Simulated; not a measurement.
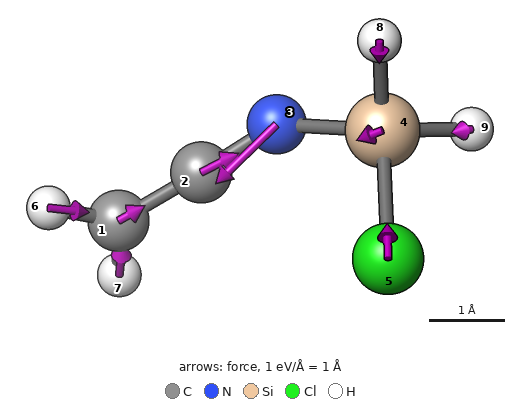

Starting geometry of C2H4ClNSi with the computed forces as purple arrows. The picture is a ball-and-stick view, seen at a tilt.

The start comes from PBE-D4/def2-SVP.

These are results of RKS PBE0-D4/def2-TZVP, not measurements.

Input
```yaml
crystal:
  periodic: [false, false, false]
  atoms:
    - {symbol: C, position_ang: [0.884272, 1.450078, 1.487119]}
    - {symbol: C, position_ang: [0.539555, 0.366010, 0.808682]}
    - {symbol: N, position_ang: [0.254301, -0.670962, 0.220934]}
    - {symbol: Si, position_ang: [-0.656388, -1.230749, -1.158194]}
    - {symbol: Cl, position_ang: [-1.607648, 0.304071, -2.198030]}
    - {symbol: H, position_ang: [0.257911, 1.808723, 2.316265]}
    - {symbol: H, position_ang: [1.793605, 2.006376, 1.218501]}
    - {symbol: H, position_ang: [-1.691806, -2.175605, -0.638955]}
    - {symbol: H, position_ang: [0.314798, -1.904342, -2.073421]}
basis:
  gaussian: {orbitals: def2-TZVP}
hamiltonian: {xc: pbe0, dispersion: d4}
relax: {f_tol: 0.005, max_steps: 150}
```

Command:
```bash
dft run in.yaml --threads 4 --pin off --events-out ev --progress --plain --max-ram 10444MiB
```

Question: Is this structure relaxed? If not, where do the atoms go?

Answer: It isn't relaxed: the largest force vector, on N3, is 1.16 eV/Å. The final displacements follow the starting forces only in part (cosine between the two patterns 0.34). The largest move after the best rigid fit is that of Cl5, 0.14 Å. By element the largest moves are Cl 0.14 Å, H 0.09 Å, C 0.06 Å, N 0.06 Å, Si 0.05 Å. Some distances before and after: Si4–Cl5 2.084 → 2.052 Å, N3–Si4 1.745 → 1.720 Å, Si4–H8 1.495 → 1.476 Å, C1–H6 1.099 → 1.081 Å. Bond angles that change, for instance: C2–N3–Si4 140.5° → 136.5°. Over 6 accepted moves (9 points after the start) the energy falls by 6.86 kJ/mol. Largest force component: 1.1 eV/Å at the start, 0.0042 eV/Å at the end. The line search rejected the trial steps at points 2, 4, 8 of the run, counted from 0.

Run time: the PBE0-D4/def2-TZVP relaxation behind this (9 atoms in its input) took 26 s of wall time on 4 threads of Intel Xeon Platinum 8488C. The host was shared, and the program was a development build.
